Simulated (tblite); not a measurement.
## Run report: C2H8AlBrS, molecular dynamics

- system: C2H8AlBrS
- method: GFN2-xTB Langevin dynamics, gas phase (tblite 0.8.0)

It belongs to a series of runs on one base structure; here: H on Al replaced by Br.

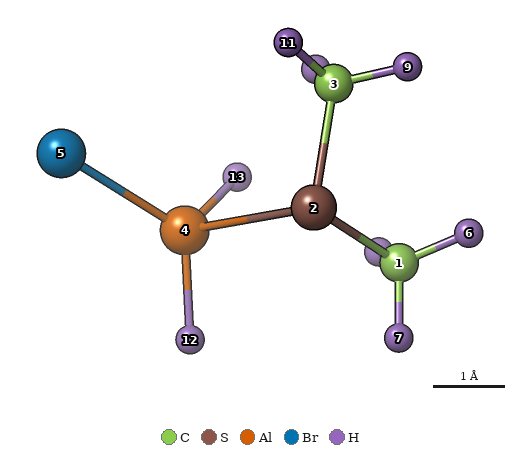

*The starting structure (ball-and-stick view, seen at a tilt; atoms are numbered from 1 in the order of the input). Sticks mark near contacts.*

Bond lengths as drawn: Al–Br 2.26 Å, Al–H 1.55 to 1.56 Å, Al–S 2.49 Å, C–H 1.09 Å and C–S 1.81 Å.

## Input
```
{"job": {"kind": "md", "xc": "GFN2-xTB", "basis": "xTB", "temperature": 600, "steps": 2000, "every": 50}, "charge": 0, "multiplicity": 1}
C     -1.048040    -1.308053    -0.117905
S     -0.366474     0.108254    -1.016923
C     -0.810933     1.460113     0.108694
Al     1.890153    -0.281338    -0.040949
Br     3.073762     1.495077    -0.779117
H     -2.100713    -1.127957     0.077826
H     -0.932985    -2.173549    -0.763228
H     -0.499406    -1.463100     0.811566
H     -1.888171     1.462316     0.241940
H     -0.301823     1.338364     1.064946
H     -0.494576     2.385416    -0.364467
H      2.072795    -1.678049    -0.678162
H      1.402024    -0.217006     1.438051
```

The first line tells a small driver script what to run in tblite; the rest is the geometry in Å.

Machine: 1 CPU thread, shared host.

Command:
```bash
OMP_NUM_THREADS=1 python <driver script> task.json out
```

## Output
```
t/fs     T/K      E/eV
    0.0   500.1   -458.51068
   25.0   320.1   -458.05473
   50.0   373.3   -458.01717
   75.0   269.7   -457.84527
  100.0   418.5   -457.95022
  125.0   356.0   -457.81196
  150.0   447.4   -457.79262
  175.0   626.1   -457.88191
  200.0   443.5   -457.47576
  225.0   523.0   -457.59549
  250.0   408.3   -457.54031
  275.0   443.2   -457.78905
  300.0   559.6   -457.72292
  325.0   539.2   -457.89359
  350.0   492.6   -457.72248
  375.0   481.4   -457.82290
  400.0   496.9   -457.80592
  425.0   704.8   -457.79478
  450.0   694.1   -457.80766
  475.0   615.1   -457.55483
  500.0   708.0   -457.74255
  525.0   542.7   -457.71977
  550.0   543.5   -457.66367
  575.0   492.1   -457.74091
  600.0   476.5   -457.83147
  625.0   482.7   -457.86577
  650.0   585.0   -457.91201
  675.0   692.3   -458.04859
  700.0   668.7   -457.73406
  725.0   567.3   -457.63248
  750.0   537.3   -457.55408
  775.0   826.6   -457.79993
  800.0   988.4   -457.68507
  825.0   682.6   -457.67542
  850.0   631.9   -457.69200
  875.0   532.8   -457.53504
  900.0   576.3   -457.89514
  925.0   575.5   -457.67204
  950.0   567.5   -457.56779
  975.0   465.5   -457.60410
 1000.0   537.1   -457.18630
```

## Trajectory as extended XYZ (Å, eV, eV/Å), 16 of the 41 frames kept, from step=0 to step=40
```
13
Properties=species:S:1:pos:R:3:forces:R:3 step=0 time_fs=0.0 energy=-458.51068 temperature=500.1
C    -1.0480   -1.3081   -0.1179    0.0022   0.0029  -0.0038
S    -0.3665    0.1083   -1.0169   -0.0006  -0.0028  -0.0009
C    -0.8109    1.4601    0.1087    0.0007  -0.0009  -0.0004
Al    1.8902   -0.2813   -0.0409   -0.0007  -0.0040   0.0021
Br    3.0738    1.4951   -0.7791    0.0013   0.0044  -0.0003
H    -2.1007   -1.1280    0.0778    0.0005   0.0034  -0.0010
H    -0.9330   -2.1735   -0.7632   -0.0060  -0.0067   0.0009
H    -0.4994   -1.4631    0.8116    0.0051   0.0018  -0.0023
H    -1.8882    1.4623    0.2419   -0.0057  -0.0004   0.0051
H    -0.3018    1.3384    1.0649    0.0003   0.0020   0.0071
H    -0.4946    2.3854   -0.3645    0.0037  -0.0006  -0.0075
H     2.0728   -1.6780   -0.6782    0.0006   0.0018  -0.0006
H     1.4020   -0.2170    1.4381   -0.0015  -0.0010   0.0017
13
Properties=species:S:1:pos:R:3:forces:R:3 step=3 time_fs=75.0 energy=-457.84527 temperature=269.7
C    -1.1601   -1.3144   -0.2288    0.6574   0.4482   1.6459
S    -0.4702    0.2041   -0.9498   -0.9642   0.6312   0.6488
C    -1.2422    1.3408    0.2740   -0.0762   1.5482  -0.9058
Al    1.7228   -0.1256    0.0922    0.4827   0.8058   0.7137
Br    3.0114    1.5550   -0.7881   -0.3077  -0.2807   0.2139
H    -2.0364   -1.1309    0.4617    1.4705  -0.1234  -0.4668
H    -1.5257   -1.8260   -1.0409   -0.8916  -1.3902  -1.8494
H    -0.2810   -1.8895    0.1561   -0.9179   0.3262   0.3693
H    -2.2641    1.0472    0.4691    0.1468  -0.7671   0.4969
H    -0.5510    1.3805    1.1478   -0.8646   0.3460  -0.5572
H    -1.4976    2.3326   -0.2428    1.3353  -0.9502   0.7365
H     1.8570   -1.4715   -0.5850    0.0633  -0.5156  -0.1301
H     1.4305   -0.0309    1.7167   -0.1338  -0.0785  -0.9157
13
Properties=species:S:1:pos:R:3:forces:R:3 step=5 time_fs=125.0 energy=-457.81196 temperature=356.0
C    -0.8561   -1.4369   -0.1476    1.5714  -0.2770  -2.9166
S    -0.6287    0.2380   -0.9023    0.5509  -1.5831  -0.6726
C    -1.3714    1.3766    0.2365   -2.3568  -0.9045  -1.7304
Al    1.6044   -0.0908    0.0965    1.7645   0.0272  -1.1639
Br    3.0433    1.5682   -0.7543   -0.8385  -0.7097   0.4017
H    -1.8543   -1.6359   -0.0374   -2.4795  -0.1737   0.4496
H    -0.5190   -2.1832   -0.9755   -0.1116   1.2275   1.4187
H    -0.3232   -1.5525    0.7576    0.7318  -0.1436   0.7909
H    -2.4510    1.1762    0.3088    0.3513  -0.2114   0.2914
H    -0.8700    1.3681    1.1123    1.3231   0.0901   2.9049
H    -1.3012    2.2830   -0.2735    0.3041   1.7455  -0.6007
H     2.0782   -1.5840   -0.3694   -0.4249   0.6693   0.0397
H     1.1401   -0.0435    1.5124   -0.3858   0.2433   0.7874
13
Properties=species:S:1:pos:R:3:forces:R:3 step=8 time_fs=200.0 energy=-457.47576 temperature=443.5
C    -1.3342   -1.3209   -0.1093    1.4670   0.3608   1.9175
S    -0.6305    0.1495   -1.0158   -1.2791  -0.2898   0.9292
C    -1.6032    1.3621   -0.0360    1.0726  -0.8567   2.5337
Al    1.5262   -0.0077    0.3329    0.1022   1.2000  -0.6678
Br    3.1073    1.5990   -0.5781   -1.1650  -1.1351   0.7699
H    -2.2627   -1.6942   -0.4585   -0.4313  -0.1006  -0.7898
H    -0.5732   -2.1199    0.0427   -0.4004   0.4361  -0.8535
H    -1.4916   -1.0112    0.9556   -0.0439   0.1423  -0.7805
H    -2.6532    1.2434   -0.0197   -1.0601  -0.8123  -0.5697
H    -1.3054    1.1238    1.1032   -0.2179   1.0614  -2.1941
H    -1.4732    2.3793   -0.3371    0.8388   0.3841  -0.0492
H     1.5071   -1.3533   -0.4733    0.5169  -0.0993   0.4449
H     0.6944    0.2857    1.7443    0.6002  -0.2908  -0.6906
13
Properties=species:S:1:pos:R:3:forces:R:3 step=11 time_fs=275.0 energy=-457.78905 temperature=443.2
C    -1.5627   -1.3630   -0.4631   -0.1432  -1.4751  -1.3604
S    -0.7289    0.2143   -0.6314   -0.4034   0.4559  -0.2797
C    -1.9311    1.4287    0.0493    0.6783   0.0627  -1.3021
Al    1.4615    0.0078    0.4952    0.9659  -0.0739   0.2232
Br    3.0682    1.3938   -0.4868   -0.8666  -0.5693   0.2678
H    -2.4196   -1.4736   -1.1470    0.1897   0.6371   0.1106
H    -0.8526   -2.1191   -0.8566   -0.0329   0.4498   0.3425
H    -1.8985   -1.7161    0.4877    0.1306   0.4041   0.8693
H    -2.8987    1.4392   -0.3905   -0.4591  -0.0642  -1.3863
H    -2.1666    1.1279    0.9971    0.0894  -0.4495   2.8307
H    -1.4605    2.3958   -0.0206    0.0708   0.1519   0.1290
H     1.4470   -1.5583    0.1432    0.0177   0.4970  -0.0292
H     1.2398    0.4061    2.0063   -0.2373  -0.0264  -0.4153
13
Properties=species:S:1:pos:R:3:forces:R:3 step=13 time_fs=325.0 energy=-457.89359 temperature=539.2
C    -1.4333   -1.2030   -0.3132   -0.3170  -1.1803   0.8190
S    -0.8707    0.4175   -0.8080    0.6836  -0.4353  -0.1880
C    -2.0220    1.2451    0.2354   -2.1274   1.0358   1.5398
Al    1.3236    0.0161    0.6617    0.3537  -0.2799  -0.2304
Br    2.9536    1.1489   -0.3947    0.0139   0.3034  -0.1259
H    -2.5241   -1.2363   -0.3755    0.0423   0.2638   0.2048
H    -1.1380   -2.0348   -0.9594    0.6179   0.3876   0.1410
H    -1.1033   -1.3647    0.7524   -0.2832  -0.1461  -0.9457
H    -3.0775    0.8222    0.1595    1.3602   0.1798  -0.0917
H    -1.8028    1.3293    1.3356    0.2694  -0.4471  -0.9605
H    -2.1254    2.2666   -0.1125    0.1832   0.2622  -0.1553
H     1.4842   -1.4874    0.2648   -0.3452   0.0498   0.1260
H     1.0486    0.4193    2.1290   -0.4514   0.0063  -0.1331
13
Properties=species:S:1:pos:R:3:forces:R:3 step=16 time_fs=400.0 energy=-457.80592 temperature=496.9
C    -1.3871   -1.2571   -0.1114   -2.7924   1.5351   1.2866
S    -0.8105    0.3431   -0.7137    0.0702   0.5089   0.6738
C    -1.7556    1.5758    0.3229   -1.2607  -0.2753  -1.7927
Al    1.1339   -0.2111    0.9574    0.7116  -0.0328  -2.0777
Br    2.6054    1.1095   -0.2188   -0.0806  -0.2428   0.4736
H    -2.5050   -1.1814    0.0548    0.8480  -0.2289  -0.9672
H    -1.0768   -2.0054   -0.7520    0.2265  -1.1725  -1.5769
H    -1.0963   -1.5597    0.8626    1.0531   0.1613   1.2479
H    -2.7908    1.2025    0.3902    0.5240  -0.0368   0.2444
H    -1.2949    1.7363    1.2436    0.6291  -0.1028   1.4900
H    -1.8517    2.5631   -0.1587    0.4616  -0.6094  -0.3007
H     1.2270   -1.7470    0.4689    0.0239   0.5102   0.5387
H     0.4318    0.3813    2.1244   -0.4144  -0.0141   0.7604
13
Properties=species:S:1:pos:R:3:forces:R:3 step=19 time_fs=475.0 energy=-457.55483 temperature=615.1
C    -1.8198   -1.3441    0.2559   -0.9257   1.7102   0.7895
S    -0.7860   -0.0388   -0.5149    0.6847   0.4190   1.0783
C    -1.1047    1.3697    0.6743    1.7704  -0.1052  -0.0807
Al    1.2993   -0.5628    0.9760    0.7232   0.0197  -1.3784
Br    2.3818    1.2135   -0.2074   -0.3551  -0.8557   0.8455
H    -2.7602   -1.1679   -0.3210    0.4474  -0.8807   0.9094
H    -1.3469   -2.2907    0.1309    0.0578  -0.5082  -0.3569
H    -1.9262   -1.1447    1.3771   -0.0163  -0.2003  -1.5286
H    -2.1501    1.2491    0.8829   -0.1919   0.7533   0.1520
H    -0.4485    1.2483    1.5772   -0.6646  -0.4159  -0.2067
H    -0.6774    2.3352    0.2886   -1.1800  -0.9233  -0.2622
H     1.5096   -2.0676    0.1473   -0.2145   1.0053   0.8032
H     1.0617   -0.4964    2.5740   -0.1354  -0.0182  -0.7644
13
Properties=species:S:1:pos:R:3:forces:R:3 step=21 time_fs=525.0 energy=-457.71977 temperature=542.7
C    -1.9988   -1.3217    0.4000    2.4751  -0.8071   0.7838
S    -0.8219   -0.2555   -0.5019   -0.0494   0.7702  -0.3103
C    -0.9232    1.3063    0.4710   -1.4478  -0.5812   1.0997
Al    1.3489   -0.5635    0.6575   -0.1181   0.5000   0.1349
Br    2.3022    1.2952   -0.2253    0.3533   0.2037   0.1894
H    -2.8190   -1.6773   -0.1998   -0.1091   0.3287   0.2280
H    -1.3336   -2.1511    0.7800   -0.8680   0.1249  -0.7273
H    -2.0845   -0.7479    1.2938   -1.3863   0.2767   0.4681
H    -2.0140    1.6171    0.5875    1.5616  -0.2416  -0.3413
H    -0.4507    1.1919    1.4648   -0.5460  -0.5368   0.1529
H    -0.2597    2.0310    0.0811   -0.1235   0.8765  -1.2395
H     1.8574   -1.6525   -0.2128    0.1467  -0.9457  -0.1965
H     0.7455   -0.7502    2.1035    0.1116   0.0317  -0.2419
13
Properties=species:S:1:pos:R:3:forces:R:3 step=24 time_fs=600.0 energy=-457.83147 temperature=476.5
C    -2.1300   -1.4876    0.4240   -0.2821   1.1213  -0.3736
S    -0.9233   -0.4476   -0.5686   -1.1798   0.8486   1.2084
C    -1.6040    1.2097    0.0160    1.7533  -0.5399   0.5548
Al    1.4050   -0.4763    0.5743   -0.4396  -0.4432   0.0619
Br    2.2283    1.3521   -0.4089    0.1656   0.3131  -0.1794
H    -3.0934   -0.8377    0.6455    2.0810  -1.5788  -0.3285
H    -2.3050   -2.2631   -0.3103   -0.5133  -0.2792   0.3120
H    -1.5895   -1.8872    1.2906   -0.5574   0.3213  -0.1341
H    -2.6057    1.0852    0.3564   -0.5522   0.0378  -0.3534
H    -1.0191    1.6075    0.8631    0.0042  -0.3996  -0.1551
H    -1.4181    1.8701   -0.7966   -0.4121   0.4862  -0.6205
H     1.6585   -1.9234    0.2143    0.2307  -0.3144  -0.5036
H     1.0014   -0.4875    2.0250   -0.2984   0.4269   0.5110
13
Properties=species:S:1:pos:R:3:forces:R:3 step=27 time_fs=675.0 energy=-458.04859 temperature=692.3
C    -1.9014   -1.6360    0.5023   -0.5558   2.2748   0.1987
S    -1.0921   -0.3524   -0.5794    0.4920  -1.5913   0.0794
C    -1.7842    1.1828   -0.1052   -0.1079   1.4252  -0.3802
Al    1.0820   -0.0303    0.6759   -0.0191  -0.1371   0.5203
Br    2.2186    1.3634   -0.6966   -0.0999  -0.0242   0.0137
H    -2.9470   -1.2094    0.7114    1.7023  -0.9953   0.0657
H    -1.8843   -2.4454   -0.1468   -0.6152  -1.5448  -1.0651
H    -1.2344   -1.9095    1.3127   -0.3697   0.5151   0.5189
H    -2.8629    1.1946   -0.1957   -0.1953  -0.1808  -0.0149
H    -1.4995    1.5095    0.9000    0.1765   0.0428  -0.2214
H    -1.3793    1.8304   -0.9194   -0.2634   0.0785   0.8561
H     1.5810   -1.4789    0.9280   -0.0932   0.0110  -0.3203
H     0.3833    0.5118    1.9743   -0.0513   0.1261  -0.2508
13
Properties=species:S:1:pos:R:3:forces:R:3 step=29 time_fs=725.0 energy=-457.63248 temperature=567.3
C    -1.4988   -1.4153    0.6339    1.1807   0.6844   0.3334
S    -1.1171   -0.3040   -0.8648    1.0399  -1.9364   0.8034
C    -1.7522    1.2332   -0.2625   -3.1699  -0.9992  -0.5542
Al    0.8194    0.2863    0.7123    1.1406   0.1585  -0.7146
Br    2.2248    1.2788   -0.8506   -0.5290  -0.1899   0.5330
H    -2.5249   -1.6933    0.5396   -0.4115  -0.4643  -0.0691
H    -0.7764   -2.2771    0.6970   -0.9058   0.8328  -0.4450
H    -1.3723   -0.8314    1.5980   -0.0088  -0.4385  -1.0093
H    -2.8301    1.3025   -0.6997    1.5360   0.1553   1.0368
H    -1.7177    1.0244    0.7960   -0.4586   1.0731   0.3113
H    -1.2001    2.0475   -0.6217    0.8496   1.0865  -0.2371
H     1.4273   -0.9441    1.3638    0.0486  -0.5056  -0.2082
H     0.0486    0.9758    1.8162   -0.3118   0.5433   0.2196
13
Properties=species:S:1:pos:R:3:forces:R:3 step=32 time_fs=800.0 energy=-457.68507 temperature=988.4
C    -1.6687   -1.5273    0.5588   -0.1456  -1.0138  -0.7685
S    -1.0747   -0.3767   -0.6478   -0.8619   1.6141  -1.1775
C    -2.2055    1.1946   -0.4711    3.6943  -0.6189  -2.0641
Al    0.7929    0.4238    0.5905    1.3522  -0.6613   0.2984
Br    2.2672    1.0127   -1.0012    0.0390   0.2565  -0.2763
H    -2.5262   -2.1023    0.2196   -0.2580   0.2918  -0.1737
H    -0.8449   -2.2130    0.5576    0.5249  -0.6175   0.3930
H    -1.8250   -1.1535    1.5258   -0.1220   0.7196   1.1841
H    -2.6553    1.3643   -1.4027   -0.5741   0.0763  -1.0390
H    -2.7836    0.8654    0.2518   -3.1200  -1.0923   3.1783
H    -1.6141    2.0343   -0.1580    0.4278   0.3142   0.0540
H     1.4563   -0.8019    1.3471   -0.4390   0.0271  -0.1914
H    -0.0684    1.2763    1.4387   -0.5176   0.7043   0.5828
13
Properties=species:S:1:pos:R:3:forces:R:3 step=35 time_fs=875.0 energy=-457.53504 temperature=532.8
C    -1.9626   -1.5803    0.7212   -2.3272  -0.1211   3.0186
S    -1.3468   -0.4037   -0.4441   -0.1993   0.6608  -0.1590
C    -2.3950    1.0836   -0.0135    1.7750  -1.4544   2.4428
Al    1.0123    0.4176    0.7825   -1.3791  -0.1030   0.3620
Br    2.1777    0.7735   -1.0849    0.2810   0.0659  -0.2001
H    -3.1258   -1.7776    0.7387    1.7715   1.2587  -0.2070
H    -1.6772   -2.5566    0.4675    1.2297  -1.1056  -0.4116
H    -1.6480   -1.3626    1.8399   -0.4422  -0.2357  -2.1043
H    -2.6088    1.5465   -0.9262    0.0727   1.1003  -0.7037
H    -3.2771    0.6907    0.4577   -0.4518  -0.1310  -0.0484
H    -1.7720    1.5475    0.8391   -1.0485   0.1908  -1.7069
H     1.0277   -0.7955    1.7261    0.2944  -0.1679  -0.1258
H     0.1429    1.5498    1.4547    0.4238   0.0423  -0.1567
13
Properties=species:S:1:pos:R:3:forces:R:3 step=37 time_fs=925.0 energy=-457.67204 temperature=575.5
C    -1.8215   -1.5152    0.8572    0.2731  -3.0590  -0.7915
S    -1.4586   -0.4427   -0.4604    0.6534   0.5127  -0.9843
C    -2.5010    0.9090    0.0846   -1.7383   2.1050  -2.4993
Al    0.8243    0.1039    0.7347   -1.0243  -0.5230   0.1688
Br    2.0455    0.6470   -1.0471    0.3464   0.1411  -0.2285
H    -2.8387   -1.7547    0.9640   -1.6081   0.0346  -0.2449
H    -1.3340   -2.5223    0.7627   -0.0702   0.8049  -0.5111
H    -1.4853   -1.1770    1.7561    1.1005   1.4475   2.5552
H    -2.2323    1.9580   -0.3905    0.0092  -2.1338   0.8923
H    -3.5407    0.7123   -0.3551    1.2158   0.0883   0.6756
H    -2.5859    1.0156    1.1358    0.2281  -0.0494   0.7619
H     0.9545   -1.2121    1.5519    0.3174   0.0124  -0.2150
H    -0.1928    0.9997    1.4315    0.2970   0.6187   0.4208
13
Properties=species:S:1:pos:R:3:forces:R:3 step=40 time_fs=1000.0 energy=-457.18630 temperature=537.1
C    -1.9635   -1.9735    0.9149   -0.6996   0.7445  -0.4541
S    -1.5965   -0.6329   -0.4356    0.2972  -1.6799   1.0355
C    -2.3891    0.8976    0.0533    1.8368  -0.0473   0.2264
Al    0.6560   -0.0807    0.5216   -0.3460   0.7377   2.0651
Br    1.9799    0.6010   -1.0642    0.9506   0.3290  -1.5673
H    -3.0290   -2.2851    0.8835    0.7287   0.5662  -0.0528
H    -1.3595   -2.8358    0.7685    0.5057  -0.6619  -1.0606
H    -1.6365   -1.7025    1.9015   -0.2863   0.9542   0.4420
H    -1.7459    1.7202    0.3473    0.7226   0.0672  -0.7091
H    -3.0674    1.1074   -0.6785   -1.3688   0.9087  -2.3658
H    -2.9542    0.8134    0.8892   -1.7631  -1.0445   2.8714
H     1.4299   -0.8650    1.6378   -0.5354  -0.5049  -0.3700
H     0.0483    1.2378    1.2215   -0.0423  -0.3690  -0.0610
```

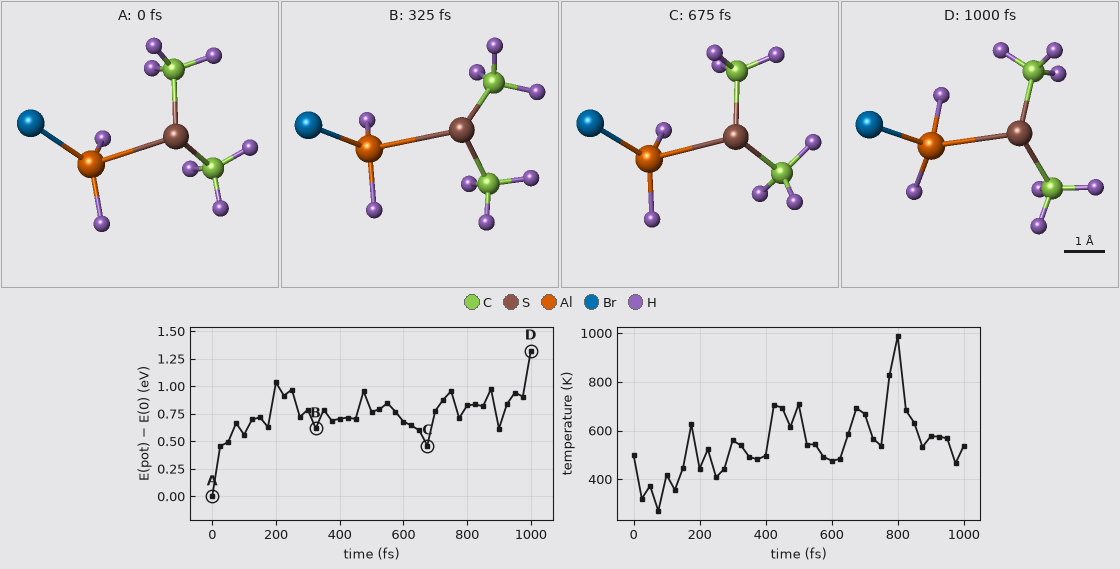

*Frames of the molecular dynamics (ball-and-stick, seen at a tilt) above the curves, on which the letters mark them.*

The trajectory kept here has 41 frames over 1000 fs. The temperature starts at 500 K, ranges from 270 to 988 K and averages 604 K over the second half. The potential energy ends 1.324 eV above its first value. After an unweighted best fit of the last frame on the first, the root-mean-square displacement is 1.10 Å, and H11 has moved furthest (2.12 Å).

## Summary

- outcome: finished
- mean temperature over the second half: 604 K
- trajectory: 41 frames kept, 1000 fs
- wall time: 42 s
- peak memory: 0.18 GiB

Hardware used: one thread of Intel Xeon at 2.5 GHz. The machine was shared with other jobs.
